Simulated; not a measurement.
# BrCuF3P: what the fields show

The calculation's input:

```
crystal:
  periodic: [false, false, false]
  atoms:
    - {symbol: Br, position_ang: [-4.815044, 1.030624, 2.791084]}
    - {symbol: Cu, position_ang: [-3.118454, 0.188687, 1.651557]}
    - {symbol: F, position_ang: [-0.079959, -0.759519, 1.267956]}
    - {symbol: F, position_ang: [-1.011910, 0.107025, -0.764514]}
    - {symbol: F, position_ang: [-1.604466, -2.092783, -0.016105]}
    - {symbol: P, position_ang: [-1.474553, -0.628639, 0.548597]}
basis:
  gaussian:
    orbitals: def2-SVPD
hamiltonian:
  xc: pbe0
output: {forces: true, orbitals: {seedname: orbitals}}
```

Run with:

```sh
dft run input.yaml --threads 2 --pin off --max-ram 5220MiB --events-out events.jsonl --progress --plain --runs-dir runs
```

Geometry: PBE0-D4/def2-SVP.

The calculation used an electronic-structure code, isolated molecule in a Gaussian basis; Kohn-Sham density functional theory, functional PBE0.

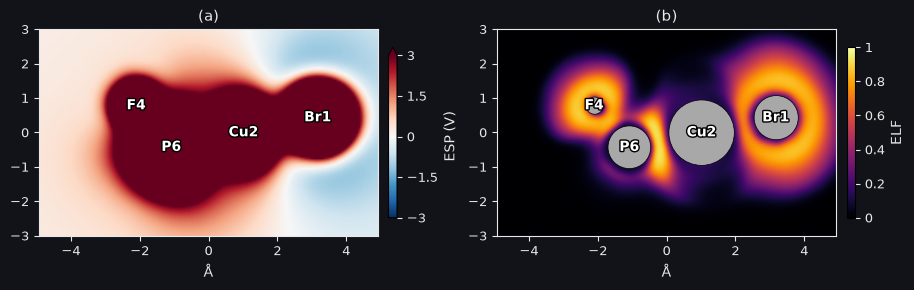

Figure 1. (a) electrostatic potential; (b) electron localisation function on the plane of atoms Cu2, P6 and F4. Grey discs cover the atomic cores in the ELF map.

Question: Interpret the plot.

Answer: Atoms in the plane: Br, Cu, F and P. P–F (1.57 Å): the ELF peaks at about 0.85 in the valence shell of F, 0.6 Å from its nucleus, and is about 0.65 at the midpoint. Cu–P (2.14 Å): the ELF peaks at about 0.90 between the atoms. Cu–Br (2.21 Å): the ELF peaks at about 0.70 in the valence shell of Br, 0.9 Å from its nucleus, and is about 0.50 at the midpoint. The ELF also peaks beside F4, away from the bonds: lone-pair regions. In this plane, outside the dense part of the molecule, the potential is most negative (−1.1 V) near Br1.

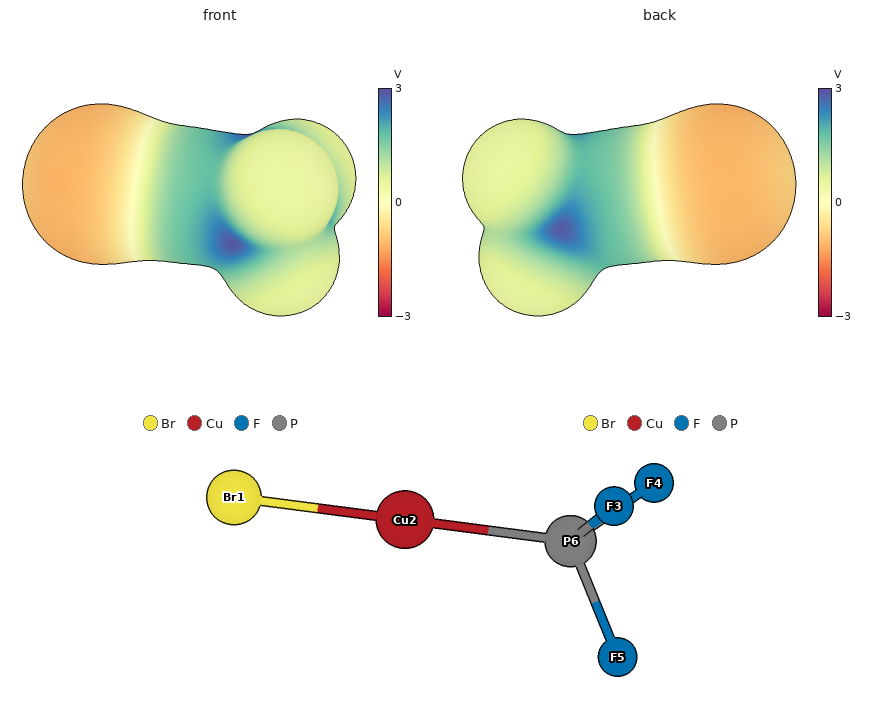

Figure 2. The electrostatic potential painted on the density surface at 0.002 e/bohr³, seen from the front and from behind; red is negative and blue positive. The bare structure is drawn below in the same view.

Question: Describe the electrostatic potential map.

Answer: The most negative region (about −1.1 V) lies over Br1, the most positive (about +2.8 V) over P6.

Question: How polar is the molecule by this calculation?

Answer: Its dipole moment is 4.73 D.

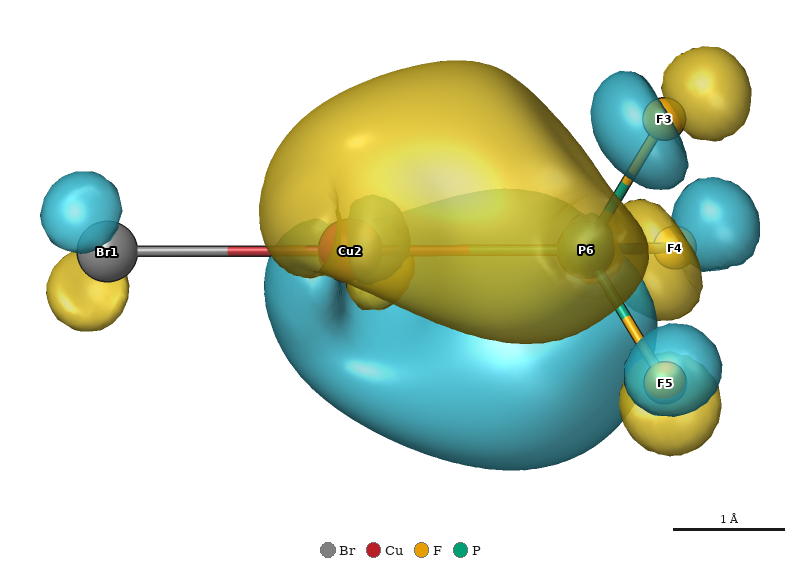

Figure 3. The LUMO at ±0.1 Å⁻³ᐟ² (yellow and cyan are the two phases), seen across its widest extent.

Question: What is the character of this orbital?

Answer: It lies mainly on P6 (about 45 %) and Cu2 (about 30 %). It is one of a degenerate set, so its orientation is arbitrary. Its energy is −2.27 eV.

The run behind this (6 atoms in its input) needed 9 s on 2 threads of Arm Neoverse V1. The host was shared, and the program was a development build.
